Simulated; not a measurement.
Single-point calculation of Y₃Rh

- system: Y₃Rh (8 atoms in the cell)
- method: DFT PBE, scalar-relativistic, plane waves, PAW, no spin polarisation

The structure was made by swapping elements on the sites of another compound; it need not be a known phase. It belongs to a series of runs on one base structure; here: A15 type (Pm-3n, No. 223); cell x1. Figures and captions count atoms from 1; the log counts them from 0 in places.

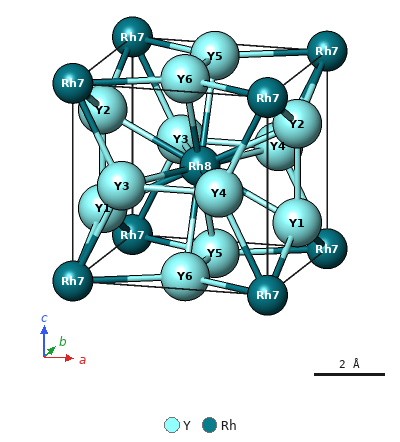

Figure 1. The structure (ball-and-stick view of the cell of the calculation, seen slightly off an axis; atoms are numbered from 1 in the order of the input). Near neighbours in the crystal (not all of them lie inside the picture): Y has 4 Rh at 3.28 Å and 2 Y at 2.93 Å; Rh has 12 Y at 3.28 Å.

## Input file
```yaml
crystal:
  lattice:
    - [5.8656513204, 0.0, 0.0]
    - [0.0, 5.8656513204, 0.0]
    - [0.0, 0.0, 5.8656513204]
  atoms:
    - { symbol: "Y", position: [0.0, 0.5, 0.25] }
    - { symbol: "Y", position: [1.0, 0.5, 0.75] }
    - { symbol: "Y", position: [0.25, 0.0, 0.5] }
    - { symbol: "Y", position: [0.75, 0.0, 0.5] }
    - { symbol: "Y", position: [0.5, 0.75, 0.0] }
    - { symbol: "Y", position: [0.5, 0.25, 0.0] }
    - { symbol: Rh, position: [0.0, 0.0, 0.0] }
    - { symbol: Rh, position: [0.5, 0.5, 0.5] }
basis:
  ecutwfc: 420
kpoints:
  mp_grid: { grid: [4, 4, 4] }
hamiltonian:
  xc: pbe
scf:
  occupations: { method: gaussian, width: 0.1 }
output:
  forces: true
  stress: true
  eigenvalues: true
```

Launch command:
```bash
dft run input.yaml --threads 1 --pin off --max-ram 2560MiB --backend cpu --events-out ev --progress --plain --runs-dir out
```

## Output
```
Engine: dft, x86_64-unknown-linux-gnu
Pseudopotentials: kind: paw
Pseudopotential: Y, paw, valence charge 11, recommended cutoff 420 eV (normal), Y.paw
Pseudopotential: Rh, paw, valence charge 17, recommended cutoff 420 eV (normal), Rh.paw
Functional definition: PBE
  parameter kappa = 0.804
  parameter beta = 0.06672455060314922
  exchange = pbe_x(kappa = kappa, mu = beta*pi^2/3)
  correlation = pbe_c(beta = beta)
Crystal: 8 atoms, lattice volume = 201.813 Å³
Basis set: ecut = 420 eV, 3911 PW (Γ), exchange–correlation on 80×80×80 points (8 copies of the dense FFT grid, shifted against one another)
Bands: 60, of which v1, the nominal top of the filled ones, is band 50 counted from 1 (49 counted from 0)
Symmetry: 48 space group operations
Space group: Pm-3n (ITA 223), of the structure as read, at distance tolerance 5.9e-5 Å
k-points: 10 of 64
Non-local potential: Y, projectors of the file, l = 0: 3, l = 1: 2, l = 2: 2, l = 3: 1
Non-local potential: Rh, projectors of the file, l = 0: 3, l = 1: 2, l = 2: 2, l = 3: 1
PAW form: soft (Blöchl's): semilocal exchange-correlation on the pseudo side does not see the compensation charge
PAW one-centre angular grid: Y, 590 points (default); XC on 64 Gauss nodes
PAW one-centre angular grid: Rh, 590 points (default); XC on 64 Gauss nodes
Initial density: superposition of atomic densities (neutral atoms: chi_scale 0, normalization atom), corrected by the library's trained network
Initial wavefunctions: pseudopotential atomic-orbital guess
Functional: x = pbe(κ = 0.804, μ = 0.2195149727645171), c = pbe(β = 0.06672455060314922)
SCF iter   1: F=—  HF=-35898.242959 eV  |F-HF|=—  |Δ(HF+E_count)|=         —  Δρ=7.19e-3  dr2=1.53e-1  ethr=1.77e-3  ⟨swp⟩=5.5  Hψ=2029  notcnv=0
preconditioner: auto → Kerker (q_TF=auto, 2.427 Å⁻¹)  [metal: Δε(μ)=0.031 eV  Ē_g=2.662 eV  σ=0.100 eV  W_gap=0.17  n_scr=56 (ndim 8)  ℏωp=15.7 eV  f_vac=0.000  D(μ)=17.61/eV (n_scr^D=202)]
SCF iter   2: F=—  HF=-35898.238846 eV  |F-HF|=—  |Δ(HF+E_count)|=   4.11e-3  Δρ=3.17e-3  dr2=2.21e-2  ethr=1.53e-4  ⟨swp⟩=1.1  Hψ=691  notcnv=0
SCF iter   3: F=—  HF=-35898.239062 eV  |F-HF|=—  |Δ(HF+E_count)|=   2.16e-4  Δρ=1.07e-3  dr2=2.73e-3  ethr=2.21e-5  ⟨swp⟩=1.0  Hψ=577  notcnv=0
SCF iter   4: F=—  HF=-35898.239172 eV  |F-HF|=—  |Δ(HF+E_count)|=   1.10e-4  Δρ=1.80e-4  dr2=6.79e-5  ethr=2.73e-6  ⟨swp⟩=2.0  Hψ=677  notcnv=0
SCF iter   5: F=—  HF=-35898.239122 eV  |F-HF|=—  |Δ(HF+E_count)|=   5.00e-5  Δρ=2.23e-5  dr2=7.02e-7  ethr=6.79e-8  ⟨swp⟩=2.1  Hψ=929  notcnv=0
SCF iter   6: F=-35898.239123 eV  HF=-35898.239123 eV  |F-HF|=2.82e-9  |Δ(HF+E_count)|=   4.31e-7  Δρ=5.85e-6  dr2=5.99e-8  ethr=1.00e-10  ⟨swp⟩=8.1  Hψ=2516  notcnv=0
SCF 1 converged in 6 iterations: F = -35898.239123 eV  dr2 = 5.99e-8
  greatest PAW one-centre occupation: 1.000 electrons in one spin orbital (limit 2), on the Rh atom at site 7 (counted from 0), in its partial waves of l = 0
```

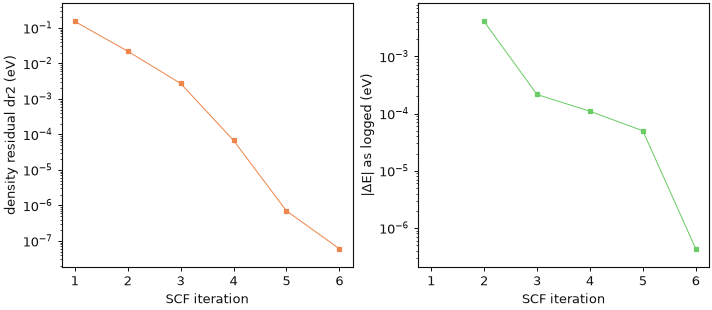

Figure 2. Convergence of the self-consistent field: density residual dr2 and size of the energy change against the SCF iteration. The residual falls at every step.

```
SCF converged after 6 iterations
Free energy (F): -35898.239123 eV
Harris-Foulkes:  -35898.239123 eV  (|F-HF|=2.82e-9)
Internal energy: -35898.146909 eV  (E = F + TS)
E sigma→0 (E₀):  -35898.193016 eV
Entropy (-TS):   -0.092213 eV (-11.527 meV/atom)
Fermi energy:    12.147179 eV
--- Per-component energies (eV) ---
  E_band       = -1015.715348
  E_kinetic    = 2984.581840
  E_local      = -8098.019076  (includes V_loc(G=0)·N_el)
  E_nonlocal   = 1014.863399
  E_hartree    = 2850.844329
  E_xc         = -1485.170850
  E_vxc        = -1753.282739  (∫ρ·V_xc dr)
  E_paw        = -24128.255003  (= ΣΔE_a)
  E_vpaw       = -865.561701  (= ΣTr[D̂ρ^β])
  E_aug_tail   = 0.001785  (compensation charges beyond the density's cutoff)
  E_ewald      = -9036.993334
  E_smearing   = -0.092213  (= −TS)
  E_closure    = -0.000000  (closes the sum)
  Σ components = -35898.239123   (vs F -35898.239123, Δ=0.00e0)
--- Forces (eV/Å), atoms counted from 1 ---
  atom   1  Y      0.00000000    -0.00000000    -0.00000000
  atom   2  Y      0.00000000    -0.00000000    -0.00000000
  atom   3  Y      0.00000000     0.00000000     0.00000000
  atom   4  Y      0.00000000    -0.00000000     0.00000000
  atom   5  Y     -0.00000000     0.00000000    -0.00000000
  atom   6  Y      0.00000000    -0.00000000     0.00000000
  atom   7  Rh     0.00000000     0.00000000     0.00000000
  atom   8  Rh     0.00000000     0.00000000     0.00000000
  max |Σ_I F_I| component: 2.28e-18 eV/Å
--- Stress (GPa, compression-positive) ---
        0.270472       0.000000       0.000000
        0.000000       0.270472       0.000000
        0.000000       0.000000       0.270472
  P = ⅓ Tr σ = 0.2705 GPa (2.705 kbar)
--- Band table (eV; the first three rows and the last of 10) ---
  k-point 0: bands = ["-65.4953", "-65.4953", "-33.3801", "-33.3801", "-33.3801", "-33.3799", "-33.3799", "-33.3799", "-30.3281", "-30.2635", "-30.2635", "-30.0713", "-30.0713", "-30.0713", "-11.2375", "-11.2375", "-11.0833", "-10.4592", "-10.4592", "-10.4592", "-10.1079", "-10.1079", "-10.1079", "-10.0823", "-10.0823", "-10.0823", "-9.9970", "-9.9970", "-9.9970", "-9.5730", "-9.5730", "-9.5730", "7.1117", "9.6499", "9.6499", "9.9184", "10.2923", "10.2923", "10.2923", "10.5465", "10.5465", "10.7851", "10.7851", "10.7851", "10.9346", "10.9346", "10.9346", "11.8337", "11.8569", "11.8569", "11.8569", "12.1115", "12.1115", "12.1115", "12.1911", "12.1911", "12.5902", "13.7773", "13.7773", "14.1056"]
  k-point 1: bands = ["-65.4953", "-65.4953", "-33.3802", "-33.3801", "-33.3801", "-33.3801", "-33.3799", "-33.3799", "-30.3135", "-30.2705", "-30.2411", "-30.1026", "-30.0713", "-30.0713", "-11.2275", "-11.1793", "-10.9481", "-10.4539", "-10.4539", "-10.3986", "-10.1502", "-10.1502", "-10.1360", "-10.0919", "-10.0294", "-10.0294", "-10.0134", "-10.0122", "-10.0122", "-9.8319", "-9.5738", "-9.5738", "7.4960", "9.4560", "9.5650", "9.8744", "10.1391", "10.1391", "10.3154", "10.3298", "10.4989", "10.6319", "10.6319", "10.6515", "11.2296", "11.2296", "11.2941", "11.3826", "11.8468", "11.8755", "11.8755", "12.1929", "12.4199", "12.4199", "12.4304", "12.6680", "12.9335", "13.7708", "13.9503", "14.0165"]
  k-point 2: bands = ["-65.4953", "-65.4953", "-33.3803", "-33.3803", "-33.3800", "-33.3800", "-33.3800", "-33.3800", "-30.2889", "-30.2889", "-30.1755", "-30.1755", "-30.0714", "-30.0714", "-11.2008", "-11.2008", "-10.4493", "-10.4493", "-10.4226", "-10.4226", "-10.2614", "-10.2614", "-10.1626", "-10.1626", "-10.0528", "-10.0528", "-10.0392", "-10.0392", "-9.9937", "-9.9937", "-9.5746", "-9.5746", "8.4710", "8.4710", "9.6595", "9.6595", "10.0286", "10.0286", "10.4109", "10.4109", "10.4511", "10.4511", "10.5221", "10.5221", "11.1275", "11.1275", "11.5515", "11.5515", "11.7899", "11.7899", "12.2385", "12.2385", "12.9154", "12.9154", "13.0422", "13.0422", "13.5957", "13.5957", "13.7209", "13.7209"]
  k-point 9: bands = ["-65.4953", "-65.4953", "-33.3802", "-33.3802", "-33.3802", "-33.3802", "-33.3802", "-33.3802", "-30.1795", "-30.1795", "-30.1795", "-30.1795", "-30.1795", "-30.1795", "-10.4654", "-10.4654", "-10.4654", "-10.4654", "-10.4654", "-10.4654", "-10.3865", "-10.3865", "-10.1225", "-10.1225", "-10.1225", "-10.1225", "-10.1225", "-10.1225", "-10.0517", "-10.0517", "-10.0517", "-10.0517", "9.7940", "9.7940", "9.7940", "9.7940", "9.7940", "9.7940", "9.9918", "9.9918", "10.3113", "10.3113", "10.3113", "10.3113", "11.6793", "11.6793", "11.6793", "11.6793", "11.6793", "11.6793", "12.7153", "12.7153", "12.7153", "12.7153", "12.7153", "12.7153", "14.4679", "14.4679", "14.4679", "14.4679"]
```

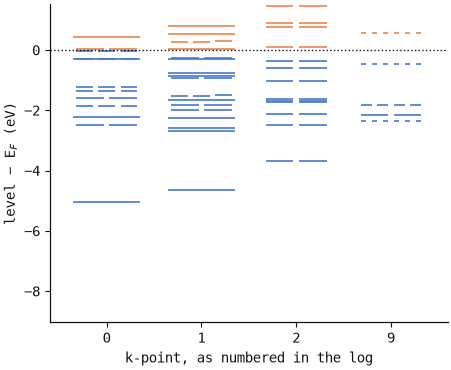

Figure 3. Kohn–Sham levels near the Fermi level (dotted) at the few k-points that the log prints; levels within 0.02 eV of each other stand side by side. The system is metallic on the full mesh.

## Key numbers

```json
{"quantity": "outcome", "value": "converged"}
{"quantity": "space group (tolerance 0.01 Å)", "value": "Pm-3n (223)"}
{"quantity": "electrons treated", "value": "100"}
{"quantity": "free energy", "value": "−35898.2391 eV"}
{"quantity": "Fermi energy", "value": "12.147 eV"}
{"quantity": "gap on the k-point mesh", "value": "none (metallic)"}
{"quantity": "pressure", "value": "0.27 GPa"}
{"quantity": "largest force (length of the vector)", "value": "under 0.001 eV/Å"}
{"quantity": "hardware", "value": "1 thread of Intel Xeon @ 2.90GHz (Ice Lake), 128 GiB of memory available, shared host"}
{"quantity": "wall time", "value": "4.3 s"}
{"quantity": "peak memory", "value": "0.51 GiB"}
```
